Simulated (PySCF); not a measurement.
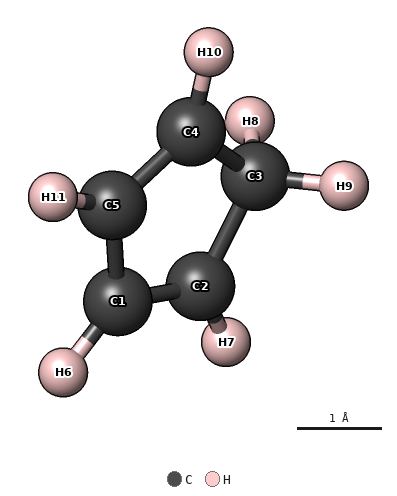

**Figure 1.** The structure as given in the input (ball-and-stick view, seen at a tilt; atoms are numbered from 1 in the order of the input). Bond lengths as drawn: C–C 1.34 to 1.49 Å and C–H 1.07 to 1.09 Å.

**Geometry relaxation, with input and output: C₅H₆**

System: C₅H₆ (cyclopentadiene), SMILES C1=CCC=C1.
Method: PBE0-D3(BJ)/def2-SVP geometry optimisation, gas phase (PySCF 2.14.0).

**What the program printed**
```
step   0  E = -193.73343707  max force = 0.014167
step   1  E = -193.73507674  max force = 0.002869
step   2  E = -193.73509033  max force = 0.000044
optimisation converged
```

**Trajectory as extended XYZ (Å, eV, eV/Å), 3 frames, from step=0 to step=2**
```
11
Properties=species:S:1:pos:R:3:forces:R:3 step=0 energy=-5271.75534
C    -1.0443    0.7408   -0.2085   -0.1434  -0.0072  -0.0114
C     0.2301    1.1484   -0.1595    0.5253  -0.0674   0.0610
C     1.1174   -0.0250    0.0970   -0.7285   0.0171  -0.0693
C     0.1461   -1.1557    0.1841    0.5318   0.0446   0.0423
C    -1.0964   -0.6905    0.0042   -0.1420   0.0094  -0.0151
H    -1.9125    1.3532   -0.3764   -0.4388   0.4106  -0.1028
H     0.6030    2.1492   -0.2788    0.1293   0.6054  -0.0805
H     1.6899    0.0921    1.0198    0.2957   0.0429   0.3578
H     1.8394   -0.1722   -0.7091    0.3575  -0.0561  -0.3012
H     0.4452   -2.1719    0.3654    0.0867  -0.6117   0.0987
H    -2.0068   -1.2630    0.0099   -0.4736  -0.3876   0.0205
11
Properties=species:S:1:pos:R:3:forces:R:3 step=1 energy=-5271.79996
C    -1.0500    0.7472   -0.2083   -0.0630   0.0709  -0.0154
C     0.2354    1.1579   -0.1596   -0.0061   0.0765  -0.0121
C     1.1121   -0.0244    0.0950    0.1475  -0.0029   0.0133
C     0.1523   -1.1655    0.1850   -0.0110  -0.0778   0.0092
C    -1.1017   -0.6979    0.0059   -0.0689  -0.0668   0.0044
H    -1.9232    1.3815   -0.3796    0.0350  -0.0225   0.0068
H     0.5988    2.1801   -0.2829   -0.0068  -0.0445   0.0061
H     1.7057    0.0922    1.0236   -0.0266  -0.0065  -0.0492
H     1.8554   -0.1711   -0.7139   -0.0340   0.0085   0.0433
H     0.4421   -2.2024    0.3670   -0.0027   0.0447  -0.0072
H    -2.0188   -1.2919    0.0164    0.0366   0.0204   0.0008
11
Properties=species:S:1:pos:R:3:forces:R:3 step=2 energy=-5271.80033
C    -1.0514    0.7478   -0.2069    0.0007   0.0009   0.0002
C     0.2342    1.1586   -0.1594   -0.0019  -0.0017  -0.0001
C     1.1137   -0.0241    0.0938   -0.0003  -0.0004   0.0002
C     0.1524   -1.1662    0.1839   -0.0017   0.0023  -0.0011
C    -1.1024   -0.6992    0.0067    0.0005  -0.0010   0.0001
H    -1.9238    1.3816   -0.3769    0.0009  -0.0005   0.0009
H     0.5983    2.1794   -0.2822   -0.0009  -0.0015   0.0003
H     1.7064    0.0920    1.0210    0.0009  -0.0003  -0.0013
H     1.8550   -0.1696   -0.7146    0.0005   0.0006   0.0010
H     0.4441   -2.2015    0.3649   -0.0001   0.0016  -0.0006
H    -2.0181   -1.2933    0.0181    0.0014   0.0002   0.0006
```

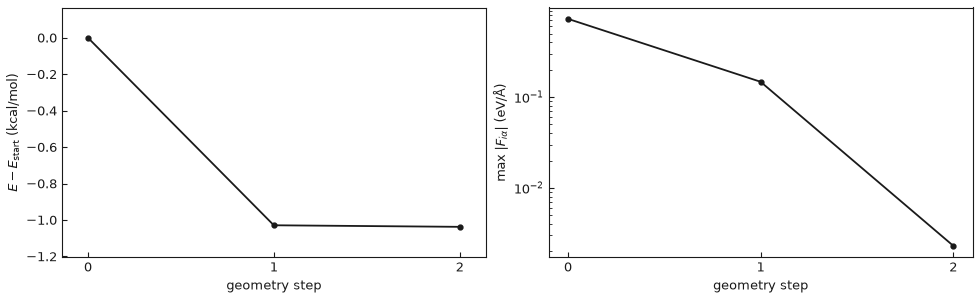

**Figure 2.** Progress of the relaxation, step by step (steps are counted from 0).

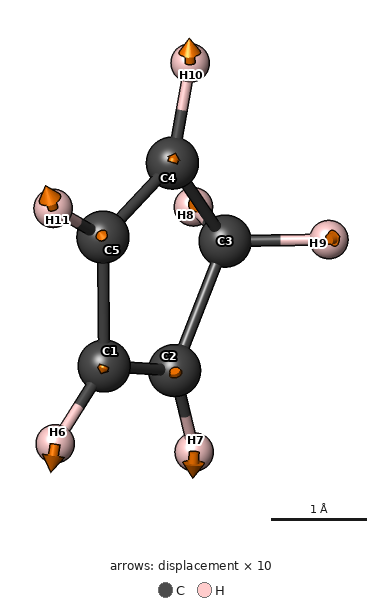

**Figure 3.** The starting structure with the displacements as orange arrows, magnified 10 times (ball-and-stick view, seen at a tilt). The two geometries are laid on each other by the best rigid fit. Over 2 geometry steps the energy falls by 1.04 kcal/mol. Largest force component: 0.73 eV/Å at the start, 0.0023 eV/Å at the end. The largest moves after the best rigid fit, 0.032 Å, are those of H6 and H11. Largest moves by element: H 0.032 Å, C 0.012 Å. Among the contacts that change: C1–H6 1.076 → 1.092 Å, C2–H7 1.075 → 1.091 Å, C1–C5 1.448 → 1.464 Å, C3–H8 1.092 → 1.107 Å. (Atoms are counted from 1 in the order of the input.)

This output came from the following input.

**The input**
```
{"job": {"xc": "PBE0", "basis": "def2-SVP", "d3": "d3bj", "grid": 1, "kind": "geom"}, "charge": 0, "multiplicity": 1}
C     -1.044340     0.740822    -0.208516
C      0.230080     1.148371    -0.159491
C      1.117345    -0.024988     0.097002
C      0.146086    -1.155699     0.184137
C     -1.096409    -0.690505     0.004188
H     -1.912518     1.353146    -0.376423
H      0.603006     2.149203    -0.278853
H      1.689861     0.092048     1.019812
H      1.839377    -0.172196    -0.709140
H      0.445202    -2.171867     0.365413
H     -2.006842    -1.262995     0.009943
```

The first line tells a small driver script what to run in PySCF; the rest is the geometry in Å.

Run as:
```bash
OMP_NUM_THREADS=1 python <driver script> task.json out
```

**Summary**

| quantity | value |
| --- | --- |
| outcome | converged |
| total energy | −193.735090 hartree |
| dipole moment | 0.55 D |
| point group | C2v |
| hardware | 1 CPU thread, shared host |
| wall time | 7.7 s |
| peak memory | 0.42 GiB |

Hardware: one thread of Arm Neoverse V2. The machine was shared with other jobs.
